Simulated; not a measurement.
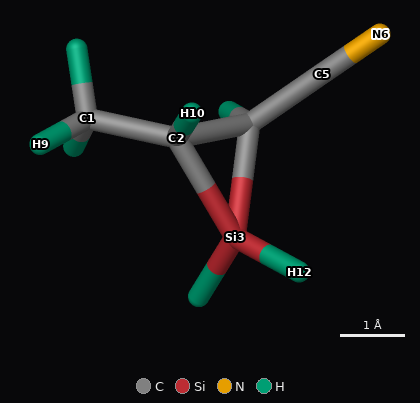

**Figure 1.** The structure as given in the input (stick view, seen at a tilt; atoms are numbered from 1 in the order of the input). Bond lengths as drawn: C–C 1.44 to 1.56 Å, C–H 1.11 Å, C–N 1.18 Å, C–Si 1.88 to 1.91 Å and H–Si 1.49 Å.

## Run report: C₄H₇NSi, geometry relaxation

- system: C₄H₇NSi, SMILES CC1[SiH2]C1C#N
- method: RKS r2SCAN-D4/def2-SVP

Figures and captions count atoms from 1; the log counts them from 0 in places.

The input:
```yaml
crystal:
  periodic: [false, false, false]
  atoms:
    - { symbol: C, position_ang: [-1.516771, -0.549456, 0.749638] }
    - { symbol: C, position_ang: [-0.128923, 0.039655, 0.586507] }
    - { symbol: Si, position_ang: [1.338432, -0.89756, -0.116178] }
    - { symbol: C, position_ang: [0.290933, 0.527695, -0.833586] }
    - { symbol: C, position_ang: [0.825641, 1.84987, -0.993131] }
    - { symbol: "N", position_ang: [1.274569, 2.931487, -1.090313] }
    - { symbol: H, position_ang: [-2.296058, 0.240471, 0.694895] }
    - { symbol: H, position_ang: [-1.743534, -1.29483, -0.0405] }
    - { symbol: H, position_ang: [-1.619173, -1.06213, 1.726876] }
    - { symbol: H, position_ang: [0.151722, 0.763225, 1.374261] }
    - { symbol: H, position_ang: [1.119947, -2.237926, -0.738589] }
    - { symbol: H, position_ang: [2.719384, -0.570676, 0.34156] }
    - { symbol: H, position_ang: [-0.395667, 0.225376, -1.646642] }
basis:
  gaussian: { orbitals: def2-SVP }
hamiltonian:
  xc: r2scan
  dispersion: d4
output:
  forces: true
relax:
  f_tol: 0.003
  max_steps: 120
```

Command:
```bash
dft run input.yaml --threads 1 --pin off --max-ram 2560MiB --backend cpu --events-out ev --progress --plain --runs-dir out
```

Output:
```
The last accepted step is kept in [file] (removed where the run ends without a failure and the disk answers)
Engine: dft, x86_64-unknown-linux-gnu
Functional definition: r2SCAN
  parameter k0 = 0.174
  parameter k1 = 0.065
  parameter a1 = 4.9479
  exchange = r2scan_x(k0 = k0, k1 = k1, a1 = a1)
  correlation = r2scan_c
1406 factors; their error is unknown
mean field evaluation 1: about -13606.6065 eV, gradient 6.4e1 eV
mean field evaluation 2: about -13585.8935 eV, gradient 1.0e2 eV
mean field evaluation 4: about -13616.7521 eV, gradient 1.5e1 eV
mean field evaluation 8: about -13617.2905 eV, gradient 2.6e-1 eV
mean field evaluation 16: about -13617.2051 eV, gradient 4.5e-4 eV
mean field -13617.20507559 eV, -500.4230564550 hartree, gradient 4.8e-6 eV, S^2 0.000000; 0 other end points of the search recorded, 0 dependent functions left out
the calculation of the forces begins
reference -13617.20508561 eV, -500.4230568232 hartree; 26, 26 occupied and 97, 97 virtual orbitals, 1406 factors
relax step   1: F+E_penalty+E_count = -13617.28085163 eV  Δ(F+E_penalty+E_count) = +0.000e0 eV  max|allowed force component| = 8.910e-1 eV/Å  Δτ_max = 0.0000 Å  (32 SCF iters, accepted)
these checks for a lower state are left out or cut short: starts, cluster_reference, orbital_swaps, neighbouring_geometries, increment
1406 factors; their error is unknown
mean field -13617.21821330 eV, -500.4235392566 hartree, gradient 1.1e-5 eV, S^2 0.000000; 0 other end points of the search recorded, 0 dependent functions left out
the calculation of the forces begins
reference -13617.21822328 eV, -500.4235396236 hartree; 26, 26 occupied and 97, 97 virtual orbitals, 1406 factors
relax step   2: F+E_penalty+E_count = -13617.29415884 eV  Δ(F+E_penalty+E_count) = -1.331e-2 eV  max|allowed force component| = 1.073e-1 eV/Å  Δτ_max = 0.0202 Å  (34 SCF iters, accepted)
these checks for a lower state are left out or cut short: starts, cluster_reference, orbital_swaps, neighbouring_geometries, increment
1406 factors; their error is unknown
mean field evaluation 32: about -13617.2195 eV, gradient 1.3e-4 eV
mean field -13617.21945230 eV, -500.4235847892 hartree, gradient 1.1e-5 eV, S^2 0.000000; 0 other end points of the search recorded, 0 dependent functions left out
the calculation of the forces begins
reference -13617.21946227 eV, -500.4235851557 hartree; 26, 26 occupied and 97, 97 virtual orbitals, 1406 factors
relax step   3: F+E_penalty+E_count = -13617.29544242 eV  Δ(F+E_penalty+E_count) = -1.284e-3 eV  max|allowed force component| = 2.839e-2 eV/Å  Δτ_max = 0.0074 Å  (35 SCF iters, accepted)
these checks for a lower state are left out or cut short: starts, cluster_reference, orbital_swaps, neighbouring_geometries, increment
1406 factors; their error is unknown
mean field -13617.21950907 eV, -500.4235868754 hartree, gradient 2.3e-5 eV, S^2 0.000000; 0 other end points of the search recorded, 0 dependent functions left out
the calculation of the forces begins
reference -13617.21951904 eV, -500.4235872419 hartree; 26, 26 occupied and 97, 97 virtual orbitals, 1406 factors
relax step   4: F+E_penalty+E_count = -13617.29550525 eV  Δ(F+E_penalty+E_count) = -6.283e-5 eV  max|allowed force component| = 1.175e-2 eV/Å  Δτ_max = 0.0020 Å  (24 SCF iters, accepted)
these checks for a lower state are left out or cut short: starts, cluster_reference, orbital_swaps, neighbouring_geometries, increment
1406 factors; their error is unknown
mean field -13617.21952897 eV, -500.4235876068 hartree, gradient 2.4e-5 eV, S^2 0.000000; 0 other end points of the search recorded, 0 dependent functions left out
the calculation of the forces begins
reference -13617.21953894 eV, -500.4235879733 hartree; 26, 26 occupied and 97, 97 virtual orbitals, 1406 factors
relax step   5: F+E_penalty+E_count = -13617.29552272 eV  Δ(F+E_penalty+E_count) = -1.747e-5 eV  max|allowed force component| = 6.234e-3 eV/Å  Δτ_max = 0.0013 Å  (23 SCF iters, accepted)
these checks for a lower state are left out or cut short: starts, cluster_reference, orbital_swaps, neighbouring_geometries, increment
1406 factors; their error is unknown
mean field -13617.21953463 eV, -500.4235878148 hartree, gradient 1.4e-5 eV, S^2 0.000000; 0 other end points of the search recorded, 0 dependent functions left out
the calculation of the forces begins
reference -13617.21954460 eV, -500.4235881812 hartree; 26, 26 occupied and 97, 97 virtual orbitals, 1406 factors
relax step   6: F+E_penalty+E_count = -13617.29552794 eV  Δ(F+E_penalty+E_count) = -5.217e-6 eV  max|allowed force component| = 1.029e-3 eV/Å  Δτ_max = 0.0017 Å  (24 SCF iters, accepted)
1406 factors; their error is unknown
mean field evaluation 64: about -13617.3047 eV, gradient 7.4e-2 eV
```

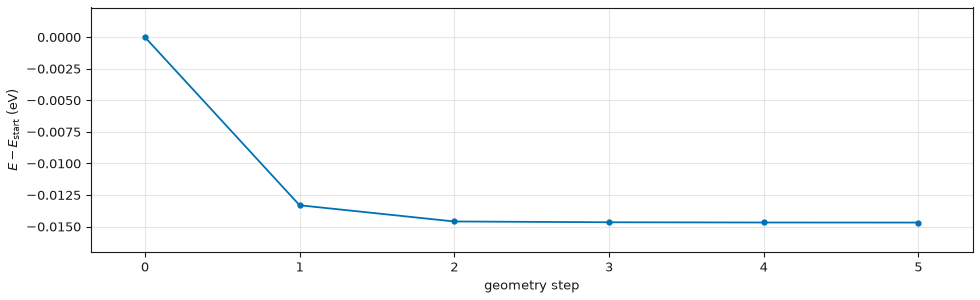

**Figure 2.** Progress of the relaxation, step by step (the first geometry is step 0 here and step 1 in the log).

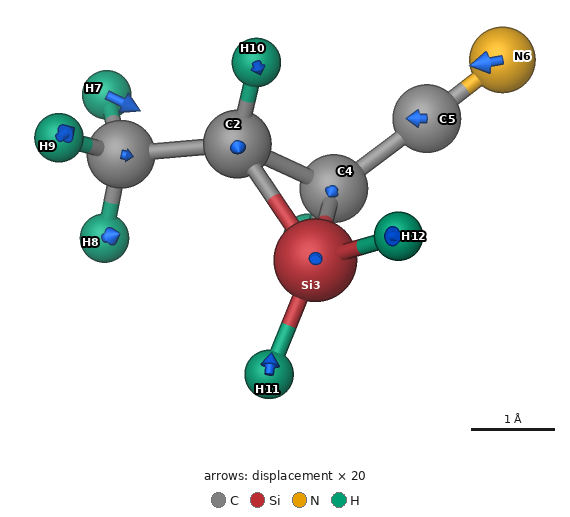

**Figure 3.** The starting structure with the displacements as blue arrows, magnified 20 times (ball-and-stick view, seen at a tilt). The two geometries are laid on each other by the best rigid fit. The atom that moves furthest after the best rigid fit is H7 (0.023 Å). Largest moves by element: H 0.023 Å, N 0.021 Å, C 0.013 Å, Si 0.007 Å. Among the contacts that change: Si3–C4 1.909 → 1.894 Å, C2–Si3 1.878 → 1.865 Å, Si3–H11 1.494 → 1.483 Å, C5–N6 1.175 → 1.167 Å. Over 5 geometry steps the energy falls by 0.015 eV. The largest force component goes from 0.89 to 0.001 eV/Å. (Atoms are counted from 1 in the order of the input.)

```
mean field -13617.21953463 eV, -500.4235878148 hartree, gradient 1.4e-5 eV, S^2 0.000000; 1 other end points of the search recorded, 0 dependent functions left out
the calculation of the forces begins
reference -13617.21954460 eV, -500.4235881812 hartree; 26, 26 occupied and 97, 97 virtual orbitals, 1406 factors
Total energy: -13617.29553791 eV, -500.4263808837 hartree
Atom 0 at    -1.510292    -0.546886     0.745581 Å, force     0.000271    -0.000178     0.000583 eV/Å
Atom 1 at    -0.122005     0.032956     0.588493 Å, force    -0.000264    -0.000554    -0.000616 eV/Å
Atom 2 at     1.333976    -0.892850    -0.119587 Å, force     0.000218     0.001029     0.000078 eV/Å
Atom 3 at     0.292626     0.520035    -0.831884 Å, force     0.000036     0.000580     0.000516 eV/Å
Atom 4 at     0.817427     1.842338    -0.985577 Å, force     0.000150    -0.000296     0.000389 eV/Å
Atom 5 at     1.262851     2.916544    -1.080263 Å, force     0.000513     0.000021    -0.000379 eV/Å
Atom 6 at    -2.278173     0.242779     0.680283 Å, force    -0.000011    -0.000055     0.000015 eV/Å
Atom 7 at    -1.730796    -1.291118    -0.036837 Å, force    -0.000125     0.000002    -0.000247 eV/Å
Atom 8 at    -1.619395    -1.048420     1.719444 Å, force     0.000125     0.000026    -0.000320 eV/Å
Atom 9 at     0.152954     0.759593     1.366138 Å, force    -0.000286     0.000334     0.000015 eV/Å
Atom 10 at     1.116219    -2.224862    -0.733892 Å, force     0.000139     0.000164    -0.000070 eV/Å
Atom 11 at     2.704625    -0.570300     0.336926 Å, force    -0.000098    -0.000502    -0.000015 eV/Å
Atom 12 at    -0.399515     0.225393    -1.634026 Å, force    -0.000667    -0.000571     0.000051 eV/Å
Dipole moment:    -0.296471    -0.911931     0.245233 e Å
```

Trajectory as extended XYZ (Å, eV, eV/Å), 6 frames, from step=1 to step=6:
```
13
Properties=species:S:1:pos:R:3:forces:R:3 step=1 energy=-13617.28085
C    -1.5168   -0.5495    0.7496   -0.1515  -0.0459  -0.0052
C    -0.1289    0.0397    0.5865    0.1369  -0.0088   0.0628
Si    1.3384   -0.8976   -0.1162   -0.0917   0.1073  -0.0274
C     0.2909    0.5277   -0.8336    0.0268  -0.0986  -0.0599
C     0.8256    1.8499   -0.9931    0.2550   0.7223  -0.0295
N     1.2746    2.9315   -1.0903   -0.3505  -0.8910   0.0729
H    -2.2961    0.2405    0.6949    0.1781  -0.1615   0.0101
H    -1.7435   -1.2948   -0.0405    0.0666   0.1657   0.1647
H    -1.6192   -1.0621    1.7269    0.0383   0.1207  -0.2121
H     0.1517    0.7632    1.3743   -0.0657  -0.1238  -0.1679
H     1.1199   -2.2379   -0.7386    0.0263   0.1838   0.0808
H     2.7194   -0.5707    0.3416   -0.1902  -0.0437  -0.0553
H    -0.3957    0.2254   -1.6466    0.1217   0.0735   0.1660
13
Properties=species:S:1:pos:R:3:forces:R:3 step=2 energy=-13617.29416
C    -1.5120   -0.5457    0.7458   -0.0445  -0.0235   0.0135
C    -0.1236    0.0355    0.5881    0.0665  -0.0183  -0.0051
Si    1.3380   -0.8972   -0.1168   -0.1073   0.1063  -0.0159
C     0.2912    0.5214   -0.8316    0.0492  -0.0674  -0.0078
C     0.8187    1.8434   -0.9878   -0.0487  -0.0621   0.0167
N     1.2612    2.9186   -1.0826    0.0227   0.0260  -0.0070
H    -2.2830    0.2445    0.6869    0.0545  -0.0441   0.0017
H    -1.7353   -1.2875   -0.0410    0.0189   0.0454   0.0472
H    -1.6178   -1.0533    1.7191    0.0025   0.0304  -0.0576
H     0.1529    0.7628    1.3672   -0.0170  -0.0424  -0.0394
H     1.1201   -2.2289   -0.7375    0.0062   0.0405   0.0249
H     2.7102   -0.5722    0.3408   -0.0438  -0.0100  -0.0150
H    -0.4002    0.2239   -1.6358    0.0408   0.0191   0.0436
13
Properties=species:S:1:pos:R:3:forces:R:3 step=3 energy=-13617.29544
C    -1.5104   -0.5468    0.7460   -0.0043   0.0070  -0.0053
C    -0.1231    0.0344    0.5876    0.0184  -0.0224   0.0103
Si    1.3339   -0.8936   -0.1183   -0.0238   0.0284  -0.0027
C     0.2922    0.5204   -0.8317    0.0255  -0.0135  -0.0039
C     0.8188    1.8418   -0.9867   -0.0225  -0.0088   0.0071
N     1.2622    2.9167   -1.0813    0.0140   0.0122  -0.0043
H    -2.2786    0.2427    0.6845   -0.0050   0.0025  -0.0006
H    -1.7320   -1.2883   -0.0385   -0.0016  -0.0049  -0.0034
H    -1.6178   -1.0515    1.7182    0.0022  -0.0011   0.0042
H     0.1531    0.7595    1.3660   -0.0020   0.0067   0.0005
H     1.1158   -2.2245   -0.7342    0.0009  -0.0060  -0.0010
H     2.7038   -0.5694    0.3383    0.0058  -0.0020   0.0019
H    -0.3974    0.2239   -1.6351   -0.0077   0.0019  -0.0027
13
Properties=species:S:1:pos:R:3:forces:R:3 step=4 energy=-13617.29551
C    -1.5103   -0.5465    0.7454   -0.0007   0.0004   0.0006
C    -0.1221    0.0333    0.5880    0.0004  -0.0050   0.0109
Si    1.3342   -0.8933   -0.1188   -0.0054   0.0055  -0.0024
C     0.2926    0.5197   -0.8315    0.0114  -0.0020  -0.0118
C     0.8179    1.8416   -0.9860   -0.0099   0.0083   0.0028
N     1.2613    2.9167   -1.0805    0.0052  -0.0038  -0.0019
H    -2.2781    0.2434    0.6828   -0.0007   0.0016  -0.0006
H    -1.7318   -1.2888   -0.0384   -0.0002  -0.0021  -0.0011
H    -1.6184   -1.0501    1.7182   -0.0010  -0.0012   0.0024
H     0.1533    0.7598    1.3656   -0.0011   0.0011   0.0025
H     1.1164   -2.2247   -0.7340    0.0006  -0.0028   0.0001
H     2.7044   -0.5700    0.3379    0.0023  -0.0008   0.0007
H    -0.3989    0.2242   -1.6339   -0.0012   0.0008  -0.0023
13
Properties=species:S:1:pos:R:3:forces:R:3 step=5 energy=-13617.29552
C    -1.5103   -0.5466    0.7455    0.0003  -0.0006  -0.0008
C    -0.1219    0.0329    0.5883   -0.0028   0.0009   0.0054
Si    1.3340   -0.8929   -0.1194    0.0030  -0.0030  -0.0001
C     0.2928    0.5198   -0.8318    0.0019   0.0006  -0.0062
C     0.8177    1.8420   -0.9859   -0.0056   0.0047   0.0024
N     1.2616    2.9169   -1.0804    0.0032  -0.0027  -0.0013
H    -2.2780    0.2433    0.6816    0.0002  -0.0001  -0.0001
H    -1.7314   -1.2898   -0.0377   -0.0001   0.0000   0.0005
H    -1.6190   -1.0493    1.7188   -0.0001   0.0002   0.0000
H     0.1531    0.7596    1.3659   -0.0001  -0.0003   0.0000
H     1.1165   -2.2250   -0.7337   -0.0001   0.0002   0.0000
H     2.7045   -0.5706    0.3376    0.0001   0.0000  -0.0001
H    -0.3992    0.2249   -1.6340    0.0002   0.0002   0.0003
13
Properties=species:S:1:pos:R:3:forces:R:3 step=6 energy=-13617.29553
C    -1.5103   -0.5469    0.7456    0.0003  -0.0002   0.0006
C    -0.1220    0.0330    0.5885   -0.0003  -0.0006  -0.0006
Si    1.3340   -0.8929   -0.1196    0.0002   0.0010   0.0001
C     0.2926    0.5200   -0.8319    0.0000   0.0006   0.0005
C     0.8174    1.8423   -0.9856    0.0001  -0.0003   0.0004
N     1.2629    2.9165   -1.0803    0.0005   0.0000  -0.0004
H    -2.2782    0.2428    0.6803    0.0000  -0.0001   0.0000
H    -1.7308   -1.2911   -0.0368   -0.0001   0.0000  -0.0002
H    -1.6194   -1.0484    1.7194    0.0001   0.0000  -0.0003
H     0.1530    0.7596    1.3661   -0.0003   0.0003   0.0000
H     1.1162   -2.2249   -0.7339    0.0001   0.0002  -0.0001
H     2.7046   -0.5703    0.3369   -0.0001  -0.0005   0.0000
H    -0.3995    0.2254   -1.6340   -0.0007  -0.0006   0.0001
```

Key numbers:

```tsv
quantity	value
outcome	converged
total energy	−13617.2955 eV
mean-field energy	−13617.2195 eV
largest force (length of the vector) at the end	0.001 eV/Å
hardware	1 thread of AMD EPYC (Zen 5), 32 GiB of memory available, shared host
wall time	21 s
peak memory	0.2 GiB
```
